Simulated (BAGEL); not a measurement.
# RI-MP2/cc-pVDZ (density fitting with qzvpp-jkfit) run of CH3NOSi (Si(NCO)H3)

Aim: the energy change on altering one bond length of CH3NOSi (Si(NCO)H3) at RI-MP2/cc-pVDZ (density fitting with qzvpp-jkfit), from 2 runs. 

The results are computed with BAGEL 1.2.2.

9 further runs of the same task are left out: 7 that didn't finish, 2 set aside as unsound or not needed.

### 1 The structure to begin with

The species is CH3NOSi (7 atoms), meant as a singlet with charge 0. As SMILES, `[H][Si]([H])([H])N=C=O`. Geometry: relaxed at GFN2-xTB.

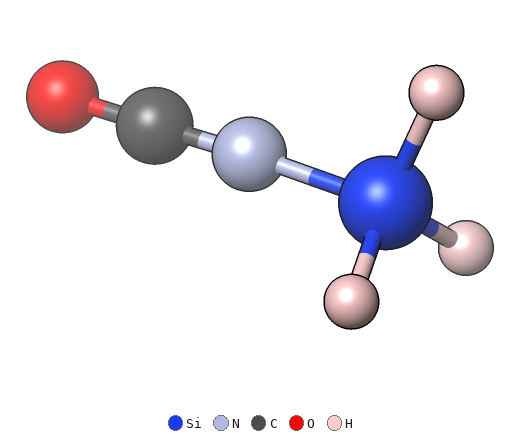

Viewed from a chosen angle; silicon blue, nitrogen light blue, carbon dark grey, oxygen red, hydrogen pink.

### 2 A single-point energy at RI-MP2/cc-pVDZ (density fitting with qzvpp-jkfit)

input.json

```json
{ "bagel": [

{
  "title": "molecule",
  "basis": "cc-pvdz.json",
  "df_basis": "qzvpp-jkfit",
  "angstrom": true,
  "geometry": [
    { "atom": "Si", "xyz": [   -0.002880,   -0.001990,   -1.063700 ] },
    { "atom": "N", "xyz": [   -0.014160,    0.033040,    0.651740 ] },
    { "atom": "C", "xyz": [    0.004760,    0.005860,    1.834530 ] },
    { "atom": "O", "xyz": [    0.014960,   -0.012170,    2.990820 ] },
    { "atom": "H", "xyz": [    1.400400,   -0.007110,   -1.468610 ] },
    { "atom": "H", "xyz": [   -0.703260,    1.206090,   -1.488570 ] },
    { "atom": "H", "xyz": [   -0.699830,   -1.223710,   -1.456200 ] }
  ]
},
{ "title": "hf" },
{ "title": "mp2", "ncore": 8 }

]}
```

The basis set cc-pVDZ is read from a file made from the Basis Set Exchange's data (not shown).

Launch:

```sh
BAGEL_NUM_THREADS=1 BAGEL input.json > input.out
```

Output:

```text
* using 1 threads per process

  ===============================================================
  ===============================================================

  *** Geometry ***

  { "atom" : "Si", "xyz" : [     -0.005442,     -0.003761,     -2.010102 ] },
  { "atom" : "N", "xyz" : [     -0.026759,      0.062437,      1.231610 ] },
  { "atom" : "C", "xyz" : [      0.008995,      0.011074,      3.466759 ] },
  { "atom" : "O", "xyz" : [      0.028270,     -0.022998,      5.651831 ] },
  { "atom" : "H", "xyz" : [      2.646372,     -0.013436,     -2.775271 ] },
  { "atom" : "H", "xyz" : [     -1.328969,      2.279180,     -2.812990 ] },
  { "atom" : "H", "xyz" : [     -1.322487,     -2.312477,     -2.751819 ] },

  Number of auxiliary basis functions:      411

  Since a DF basis is specified, we compute 2- and 3-index integrals:
    o Being stored without compression. Storage requirement is 0.018 GB

  Number of basis functions:       75
  Number of electrons      :       38

    * METHOD: MOLECULE                             0.14

  *** RHF ***

  === Nuclear Repulsion ===
   139.2020795479

      * DIIS with orbital gradients will be used.

  === RHF iteration (cc-pvdz.json) ===
      0       -457.72219081          0.01748101           0.04
      1       -457.84457252          0.01206362           0.04
      2       -457.90679450          0.00146074           0.04
      3       -457.90801666          0.00043764           0.04
      4       -457.90811209          0.00010174           0.04
      5       -457.90811793          0.00005112           0.04
      6       -457.90811957          0.00001100           0.04
      7       -457.90811970          0.00000380           0.04
      8       -457.90811971          0.00000137           0.04
      9       -457.90811971          0.00000038           0.04
     10       -457.90811971          0.00000011           0.04
     11       -457.90811971          0.00000004           0.04
     12       -457.90811971          0.00000001           0.04
     13       -457.90811971          0.00000001           0.04
    * SCF iteration converged.

    * Permanent dipole moment:
           (   -0.005958,     0.015111,     1.050223) a.u.

    * METHOD: HF                                   0.71

  *** RHF ***

  === Nuclear Repulsion ===
   139.2020795479

      * DIIS with orbital gradients will be used.

  === RHF iteration (cc-pvdz.json) ===
      0       -457.90811971          0.00000000           0.04
    * SCF iteration converged.

    * Permanent dipole moment:
           (   -0.005958,     0.015111,     1.050223) a.u.

  === DF-MP2 calculation ===

    * freezing 8 orbitals
    * 3-index integral transformation done
    * assembly done

      MP2 correlation energy:   -0.5547532663      0.03

      MP2 total energy:       -458.4628729774

    * METHOD: MP2                                  0.12

  ===============================================================
```

Wall time 1.1 s (1 thread of Arm Neoverse V2, shared host); peak memory 0.09 GiB.

### 3 The distorted shape

mp2.json

```json
{ "bagel" : [

{
  "title" : "molecule",
  "basis" : "cc-pvdz.json",
  "df_basis" : "qzvpp-jkfit",
  "angstrom" : "true",
  "geometry" : [
    { "atom" : "Si", "xyz" : [      -0.015120,       0.019645,      -2.451202 ] },
    { "atom" : "N", "xyz" : [      -0.026400,       0.054675,      -0.735762 ] },
    { "atom" : "C", "xyz" : [      -0.007480,       0.027495,       0.447028 ] },
    { "atom" : "O", "xyz" : [       0.014960,      -0.012170,       2.990820 ] },
    { "atom" : "H", "xyz" : [       1.388160,       0.014525,      -2.856112 ] },
    { "atom" : "H", "xyz" : [      -0.715500,       1.227725,      -2.876072 ] },
    { "atom" : "H", "xyz" : [      -0.712070,      -1.202075,      -2.843702 ] }
  ]
},

{
  "title" : "hf"
},

{
  "title" : "mp2",
  "ncore" : 8
}

]}
```

The basis set cc-pVDZ is read from a file made from the Basis Set Exchange's data (not shown).

Launch:

```sh
BAGEL_NUM_THREADS=1 BAGEL mp2.json > mp2.out
```

Output:

```text
* using 1 threads per process

  ===============================================================
  ===============================================================

  *** Geometry ***

  { "atom" : "Si", "xyz" : [     -0.028573,      0.037124,     -4.632100 ] },
  { "atom" : "N", "xyz" : [     -0.049889,      0.103321,     -1.390389 ] },
  { "atom" : "C", "xyz" : [     -0.014135,      0.051958,      0.844760 ] },
  { "atom" : "O", "xyz" : [      0.028270,     -0.022998,      5.651831 ] },
  { "atom" : "H", "xyz" : [      2.623242,      0.027448,     -5.397269 ] },
  { "atom" : "H", "xyz" : [     -1.352099,      2.320064,     -5.434988 ] },
  { "atom" : "H", "xyz" : [     -1.345617,     -2.271593,     -5.373818 ] },

  Number of auxiliary basis functions:      411

  Since a DF basis is specified, we compute 2- and 3-index integrals:
    o Being stored without compression. Storage requirement is 0.018 GB

  Number of basis functions:       75
  Number of electrons      :       38

    * METHOD: MOLECULE                             0.14

  *** RHF ***

  === Nuclear Repulsion ===
   118.1754152553

      * DIIS with orbital gradients will be used.

  === RHF iteration (cc-pvdz.json) ===
      0       -456.86216195          0.03163538           0.04
      1       -450.51012563          0.06106545           0.04
      2       -456.70221195          0.03296373           0.04
      3       -456.91645053          0.02895772           0.04
      4       -456.84012966          0.03026712           0.04
      5       -456.74714155          0.03156772           0.04
      6       -456.67928934          0.03212389           0.04
      7       -457.54191976          0.01306775           0.04
      8       -457.64672113          0.00471529           0.04
      9       -457.66333122          0.00239714           0.04
[... 11 lines of this table left out ...]
     21       -457.66847268          0.00000009           0.04
     22       -457.66847268          0.00000006           0.04
     23       -457.66847268          0.00000002           0.04
     24       -457.66847268          0.00000001           0.04
    * SCF iteration converged.

    * Permanent dipole moment:
           (    0.000032,     0.010096,     1.412070) a.u.

    * METHOD: HF                                   1.17

  *** RHF ***

  === Nuclear Repulsion ===
   118.1754152553

      * DIIS with orbital gradients will be used.

  === RHF iteration (cc-pvdz.json) ===
      0       -457.66847268          0.00000000           0.04
    * SCF iteration converged.

    * Permanent dipole moment:
           (    0.000032,     0.010096,     1.412070) a.u.

  === DF-MP2 calculation ===

    * freezing 8 orbitals
    * 3-index integral transformation done
    * assembly done

      MP2 correlation energy:   -0.4899950416      0.03

      MP2 total energy:       -458.1584677252

    * METHOD: MP2                                  0.12

  ===============================================================
```

Wall time 1.6 s (1 thread of Arm Neoverse V2, shared host); peak memory 0.092 GiB.

### 4 Summary of results

Level: RI-MP2/cc-pVDZ (density fitting with qzvpp-jkfit), 8 core orbitals frozen.

```
                                                         quantity          value
                                        first shape: total energy  -458.46287 Eh
         first shape: correlation energy (8 core orbitals frozen)     -554.8 mEh
                                    distorted shape: total energy  -458.15847 Eh
     distorted shape: correlation energy (8 core orbitals frozen)     -490.0 mEh
energy change with the C3–O4 bond stretched from 1.156 to 2.544 Å       8.283 eV
```

One bond (distorted shape) is far stretched, which a spin-restricted single reference describes badly; perturbation theory on it can break down and give far too much correlation. With the C3–O4 bond stretched from 1.156 to 2.544 Å the energy rises by 8.28 eV (191 kcal/mol). The first shape isn't relaxed at this level, so the change isn't measured from a minimum. A restricted reference can't describe the breaking bond well at this length.
